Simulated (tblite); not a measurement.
**Geometry relaxation, with input and output: C$_{7}$H$_{14}$OS$_{2}$ (part 1 of 2)**

The run: geometry relaxation of C$_{7}$H$_{14}$OS$_{2}$. Method and program: GFN2-xTB geometry optimisation, gas phase (tblite 0.8.0).

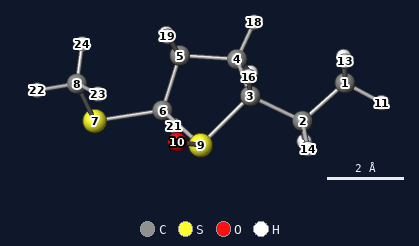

*The structure as given in the input (ball-and-stick view, seen at a tilt; atoms are numbered from 1 in the order of the input).*

Bond lengths as drawn: C–C 1.51 to 1.54 Å, C–H 1.08 to 1.11 Å, C–S 1.81 to 1.85 Å and O–S 1.50 Å.

The input
```
{"job": {"xc": "GFN2-xTB", "basis": "xTB", "kind": "relax"}, "charge": 0, "multiplicity": 1}
C     -3.324500     0.816000     0.372600
C     -2.381200    -0.020600    -0.465200
C     -0.900300     0.285300    -0.160900
C     -0.476900    -0.008400     1.261200
C      1.032800    -0.208100     1.233300
C      1.243000    -1.231400     0.117400
S      2.973400    -1.632200    -0.291700
C      3.704900     0.014600    -0.493300
S      0.185600    -0.713700    -1.283600
O      0.915700     0.281800    -2.129300
H     -4.370900     0.602700     0.086400
H     -3.234700     0.602800     1.443600
H     -3.157200     1.888100     0.224700
H     -2.581700     0.151900    -1.520400
H     -2.586900    -1.078300    -0.271000
H     -0.699100     1.340700    -0.383900
H     -0.955400    -0.927100     1.643700
H     -0.752600     0.792200     1.949100
H      1.509300     0.758100     1.008800
H      1.417600    -0.561000     2.195700
H      0.802700    -2.174400     0.448800
H      4.728900    -0.106900    -0.840900
H      3.173100     0.612700    -1.227300
H      3.722600     0.535200     0.455300
```

The first line tells a small driver script what to run in tblite; the rest is the geometry in Å.

Run on 1 CPU thread, shared host.

Launched with:
```bash
OMP_NUM_THREADS=1 python <driver script> task.json out
```

Output
```
step      E/eV     max force
  0    -889.12387    1.878
  1    -889.20072    0.704
  2    -889.21776    0.228
  3    -889.22732    0.155
  4    -889.23172    0.210
  5    -889.23677    0.174
  6    -889.23944    0.108
  7    -889.24112    0.106
  8    -889.24252    0.119
  9    -889.24415    0.143
 10    -889.24545    0.100
 11    -889.24638    0.070
 12    -889.24720    0.079
 13    -889.24812    0.096
 14    -889.24918    0.096
 15    -889.25031    0.074
 16    -889.25136    0.085
 17    -889.25225    0.079
 18    -889.25300    0.057
 19    -889.25365    0.064
 20    -889.25424    0.076
 21    -889.25482    0.074
 22    -889.25541    0.064
 23    -889.25602    0.057
 24    -889.25663    0.058
 25    -889.25719    0.059
 26    -889.25769    0.055
 27    -889.25815    0.051
 28    -889.25863    0.052
 29    -889.25916    0.055
 30    -889.25970    0.043
 31    -889.26020    0.047
 32    -889.26064    0.042
 33    -889.26102    0.044
 34    -889.26130    0.035
 35    -889.26130    0.035
 36    -889.26141    0.024
 37    -889.26164    0.031
 38    -889.26172    0.034
 39    -889.26193    0.029
 40    -889.26205    0.025
 41    -889.26220    0.032
 42    -889.26237    0.039
 43    -889.26256    0.032
 44    -889.26272    0.024
 45    -889.26287    0.021
 46    -889.26300    0.033
 47    -889.26312    0.034
 48    -889.26321    0.022
 49    -889.26327    0.016
 50    -889.26334    0.022
 51    -889.26342    0.025
 52    -889.26350    0.025
 53    -889.26359    0.019
 54    -889.26368    0.026
 55    -889.26378    0.031
 56    -889.26387    0.022
 57    -889.26394    0.021
 58    -889.26400    0.019
 59    -889.26406    0.022
 60    -889.26413    0.020
 61    -889.26420    0.016
 62    -889.26426    0.020
 63    -889.26432    0.024
 64    -889.26441    0.032
 65    -889.26452    0.027
 66    -889.26465    0.028
 67    -889.26478    0.029
 68    -889.26493    0.028
 69    -889.26509    0.030
 70    -889.26524    0.029
 71    -889.26536    0.036
 72    -889.26546    0.029
 73    -889.26554    0.021
 74    -889.26559    0.014
 75    -889.26563    0.018
 76    -889.26567    0.020
 77    -889.26571    0.016
 78    -889.26575    0.012
 79    -889.26579    0.013
 80    -889.26583    0.020
 81    -889.26588    0.022
 82    -889.26594    0.022
 83    -889.26599    0.013
 84    -889.26604    0.017
 85    -889.26609    0.021
 86    -889.26616    0.019
 87    -889.26623    0.018
 88    -889.26630    0.019
 89    -889.26637    0.018
 90    -889.26644    0.024
 91    -889.26652    0.024
 92    -889.26659    0.014
 93    -889.26664    0.017
 94    -889.26670    0.024
 95    -889.26680    0.024
 96    -889.26692    0.024
 97    -889.26706    0.024
 98    -889.26717    0.022
 99    -889.26728    0.024
100    -889.26739    0.030
101    -889.26752    0.025
102    -889.26764    0.021
103    -889.26773    0.022
104    -889.26779    0.021
105    -889.26785    0.015
106    -889.26791    0.014
107    -889.26796    0.019
108    -889.26802    0.015
109    -889.26806    0.014
110    -889.26810    0.015
111    -889.26815    0.019
112    -889.26821    0.022
113    -889.26829    0.022
114    -889.26838    0.023
115    -889.26847    0.022
116    -889.26856    0.033
117    -889.26866    0.030
118    -889.26875    0.018
119    -889.26881    0.014
120    -889.26886    0.021
121    -889.26889    0.020
122    -889.26892    0.012
123    -889.26895    0.011
124    -889.26897    0.013
125    -889.26899    0.016
126    -889.26901    0.013
127    -889.26903    0.011
128    -889.26904    0.008
129    -889.26905    0.009
130    -889.26907    0.010
131    -889.26909    0.013
132    -889.26910    0.013
133    -889.26912    0.011
134    -889.26914    0.008
135    -889.26915    0.007
136    -889.26916    0.008
137    -889.26917    0.011
138    -889.26919    0.012
139    -889.26920    0.010
140    -889.26922    0.010
141    -889.26924    0.012
142    -889.26927    0.016
143    -889.26930    0.016
144    -889.26934    0.012
145    -889.26937    0.013
146    -889.26939    0.011
147    -889.26941    0.014
148    -889.26943    0.011
149    -889.26944    0.007
150    -889.26946    0.007
151    -889.26947    0.007
152    -889.26947    0.006
153    -889.26948    0.005
154    -889.26948    0.005
155    -889.26949    0.005
156    -889.26949    0.004
157    -889.26949    0.003
```

Trajectory as extended XYZ (Å, eV, eV/Å), 12 frames, from step=0 to step=157
```
24
Properties=species:S:1:pos:R:3:forces:R:3 step=0 energy=-889.12387
C    -3.3245    0.8160    0.3726   -0.7710   0.3070   0.2280
C    -2.3812   -0.0206   -0.4652    0.5270  -0.2380   0.1690
C    -0.9003    0.2853   -0.1609   -0.7650   0.3240   0.0250
C    -0.4769   -0.0084    1.2612   -0.0730  -0.4260   0.5430
C     1.0328   -0.2081    1.2333    0.0560   0.1750  -0.0500
C     1.2430   -1.2314    0.1174    0.5590   0.1900   0.9590
S     2.9734   -1.6322   -0.2917   -0.2050   0.1570  -0.0650
C     3.7049    0.0146   -0.4933    0.1800   0.3250  -0.1690
S     0.1856   -0.7137   -1.2836    0.3360   0.9260  -1.5990
O     0.9157    0.2818   -2.1293   -0.5870  -0.8840   0.9820
H    -4.3709    0.6027    0.0864    0.4890   0.0990   0.1150
H    -3.2347    0.6028    1.4436    0.0740   0.0050  -0.2820
H    -3.1572    1.8881    0.2247    0.0330  -0.2380  -0.0040
H    -2.5817    0.1519   -1.5204    0.0970   0.0970  -0.1130
H    -2.5869   -1.0783   -0.2710    0.1370   0.0130   0.0100
H    -0.6991    1.3407   -0.3839    0.0670  -0.1920  -0.1820
H    -0.9554   -0.9271    1.6437    0.0770   0.1910  -0.2380
H    -0.7526    0.7922    1.9491    0.0100   0.1010  -0.0920
H     1.5093    0.7581    1.0088   -0.0260  -0.3280  -0.0990
H     1.4176   -0.5610    2.1957   -0.0020  -0.0340  -0.1620
H     0.8027   -2.1744    0.4488    0.0900  -0.1050  -0.1700
H     4.7289   -0.1069   -0.8409   -0.0860  -0.2320   0.0440
H     3.1731    0.6127   -1.2273   -0.2250  -0.2150  -0.0660
H     3.7226    0.5352    0.4553    0.0100  -0.0160   0.2140
24
Properties=species:S:1:pos:R:3:forces:R:3 step=14 energy=-889.24918
C    -3.3383    0.8176    0.3739   -0.0290   0.0100   0.0010
C    -2.3739   -0.0246   -0.4545    0.0580  -0.0160  -0.0150
C    -0.9204    0.2987   -0.1519    0.0340  -0.0060   0.0220
C    -0.4869   -0.0052    1.2745    0.0270  -0.0240   0.0330
C     1.0220   -0.2139    1.2415    0.0110  -0.0290  -0.0100
C     1.2518   -1.2454    0.1572   -0.0630   0.0510  -0.0510
S     2.9631   -1.6126   -0.2864   -0.0170   0.0190   0.0270
C     3.6950    0.0357   -0.5009    0.0070   0.0180  -0.0200
S     0.1850   -0.6889   -1.3003    0.0800   0.0110   0.0380
O     0.9390    0.3228   -2.0442    0.0300  -0.0040   0.0190
H    -4.3647    0.6069    0.0869   -0.0200  -0.0070  -0.0190
H    -3.2336    0.6031    1.4345    0.0180  -0.0020  -0.0050
H    -3.1494    1.8764    0.2143    0.0020   0.0090   0.0030
H    -2.5533    0.1557   -1.5159   -0.0360   0.0030  -0.0280
H    -2.5513   -1.0853   -0.2631   -0.0180  -0.0170   0.0120
H    -0.6907    1.3326   -0.4213   -0.0200   0.0020   0.0270
H    -0.9751   -0.9189    1.6230   -0.0060   0.0000   0.0020
H    -0.7589    0.8056    1.9518    0.0200   0.0120  -0.0220
H     1.5120    0.7246    0.9703   -0.0130  -0.0380   0.0060
H     1.4191   -0.5531    2.2001   -0.0200   0.0090   0.0030
H     0.8337   -2.2166    0.4292   -0.0170   0.0410   0.0160
H     4.7024   -0.1443   -0.8624   -0.0100   0.0180  -0.0270
H     3.1250    0.5938   -1.2359   -0.0290  -0.0310  -0.0130
H     3.7367    0.5552    0.4526    0.0080  -0.0290  -0.0010
24
Properties=species:S:1:pos:R:3:forces:R:3 step=28 energy=-889.25863
C    -3.3356    0.8092    0.3579    0.0080  -0.0110  -0.0110
C    -2.3619   -0.0365   -0.4606    0.0060  -0.0040   0.0000
C    -0.9131    0.3012   -0.1442   -0.0100  -0.0010  -0.0370
C    -0.4856   -0.0011    1.2858   -0.0350   0.0070  -0.0240
C     1.0201   -0.2208    1.2564   -0.0100   0.0090   0.0290
C     1.2474   -1.2435    0.1658   -0.0080   0.0220  -0.0030
S     2.9623   -1.6243   -0.2530    0.0190  -0.0120   0.0150
C     3.6762    0.0252   -0.5252   -0.0130  -0.0140  -0.0050
S     0.2283   -0.6479   -1.2951   -0.0300   0.0270   0.0030
O     1.0075    0.3873   -1.9801   -0.0460   0.0110   0.0020
H    -4.3613    0.5952    0.0678    0.0180  -0.0060  -0.0090
H    -3.2308    0.5977    1.4196   -0.0070   0.0140  -0.0150
H    -3.1470    1.8683    0.1950   -0.0070  -0.0160   0.0040
H    -2.5399    0.1362   -1.5250    0.0080  -0.0030   0.0190
H    -2.5430   -1.0957   -0.2605    0.0230   0.0040  -0.0020
H    -0.7057    1.3434   -0.3994    0.0110  -0.0050   0.0050
H    -0.9847   -0.9052    1.6428   -0.0020  -0.0120  -0.0070
H    -0.7525    0.8216    1.9500    0.0200   0.0010   0.0160
H     1.5153    0.7163    0.9952    0.0220  -0.0070  -0.0160
H     1.4095   -0.5657    2.2141    0.0090  -0.0250   0.0450
H     0.8072   -2.2091    0.4211    0.0000   0.0220   0.0130
H     4.6644   -0.1455   -0.9402   -0.0200   0.0040  -0.0050
H     3.0540    0.5586   -1.2351    0.0200   0.0130  -0.0100
H     3.7574    0.5548    0.4201    0.0240  -0.0170  -0.0080
24
Properties=species:S:1:pos:R:3:forces:R:3 step=42 energy=-889.26237
C    -3.3379    0.8002    0.3458   -0.0020  -0.0040  -0.0050
C    -2.3524   -0.0411   -0.4602   -0.0050   0.0050  -0.0030
C    -0.9102    0.3111   -0.1371    0.0000   0.0080   0.0140
C    -0.4871    0.0060    1.2932    0.0120  -0.0010   0.0110
C     1.0190   -0.2198    1.2718    0.0030  -0.0090   0.0040
C     1.2441   -1.2329    0.1704    0.0260   0.0010   0.0240
S     2.9594   -1.6289   -0.2409   -0.0330   0.0090   0.0190
C     3.6752    0.0151   -0.5394   -0.0020  -0.0090  -0.0050
S     0.2313   -0.6256   -1.2893   -0.0080   0.0010  -0.0060
O     1.0004    0.4207   -1.9682    0.0020   0.0080  -0.0070
H    -4.3588    0.5774    0.0471   -0.0030  -0.0110   0.0030
H    -3.2383    0.5952    1.4087   -0.0180   0.0160  -0.0010
H    -3.1554    1.8591    0.1771   -0.0070  -0.0030   0.0100
H    -2.5253    0.1257   -1.5254    0.0050  -0.0120  -0.0110
H    -2.5211   -1.1013   -0.2553    0.0030   0.0030  -0.0080
H    -0.7067    1.3549   -0.3868   -0.0060   0.0090  -0.0080
H    -0.9893   -0.8987    1.6452    0.0020  -0.0010   0.0000
H    -0.7497    0.8262    1.9622   -0.0050   0.0040  -0.0010
H     1.5268    0.7146    1.0227   -0.0070  -0.0160   0.0030
H     1.3970   -0.5796    2.2302    0.0050  -0.0060  -0.0100
H     0.7912   -2.1947    0.4183    0.0170   0.0110  -0.0030
H     4.6485   -0.1625   -0.9840    0.0020  -0.0020  -0.0110
H     3.0369    0.5505   -1.2332    0.0130   0.0120  -0.0060
H     3.7905    0.5482    0.4004    0.0060  -0.0170  -0.0010
24
Properties=species:S:1:pos:R:3:forces:R:3 step=57 energy=-889.26394
C    -3.3552    0.7940    0.3371   -0.0010   0.0020   0.0000
C    -2.3513   -0.0381   -0.4561   -0.0060   0.0000  -0.0020
C    -0.9118    0.3224   -0.1270   -0.0050   0.0030  -0.0040
C    -0.4850    0.0122    1.3012   -0.0070   0.0020   0.0030
C     1.0209   -0.2185    1.2798   -0.0020   0.0040   0.0040
C     1.2452   -1.2243    0.1727   -0.0060  -0.0070  -0.0020
S     2.9542   -1.6286   -0.2473    0.0110   0.0010   0.0020
C     3.6902    0.0052   -0.5498    0.0010   0.0060  -0.0020
S     0.2271   -0.6135   -1.2829    0.0070   0.0040  -0.0140
O     0.9958    0.4305   -1.9657    0.0060   0.0090   0.0070
H    -4.3700    0.5525    0.0314    0.0030  -0.0110   0.0000
H    -3.2639    0.6001    1.4028    0.0000   0.0010   0.0010
H    -3.1904    1.8548    0.1637    0.0070   0.0030  -0.0010
H    -2.5158    0.1248   -1.5236   -0.0010  -0.0110  -0.0040
H    -2.5129   -1.0994   -0.2514    0.0010  -0.0010  -0.0050
H    -0.7144    1.3673   -0.3770    0.0070   0.0070   0.0050
H    -0.9901   -0.8922    1.6492    0.0050  -0.0080   0.0080
H    -0.7478    0.8305    1.9723    0.0060   0.0080   0.0080
H     1.5340    0.7148    1.0404    0.0000   0.0070  -0.0080
H     1.3964   -0.5889    2.2348    0.0000  -0.0010   0.0100
H     0.7965   -2.1881    0.4180   -0.0210  -0.0040   0.0000
H     4.6546   -0.1859   -1.0086    0.0000  -0.0040  -0.0060
H     3.0546    0.5578   -1.2324   -0.0080  -0.0030  -0.0060
H     3.8273    0.5303    0.3913    0.0020  -0.0040   0.0060
```

The GFN2-xTB geometry optimisation behind this (24 atoms in its input) took 1.6 s (wall time) on one thread of Arm Neoverse V1. The machine was shared, so the time is rough.
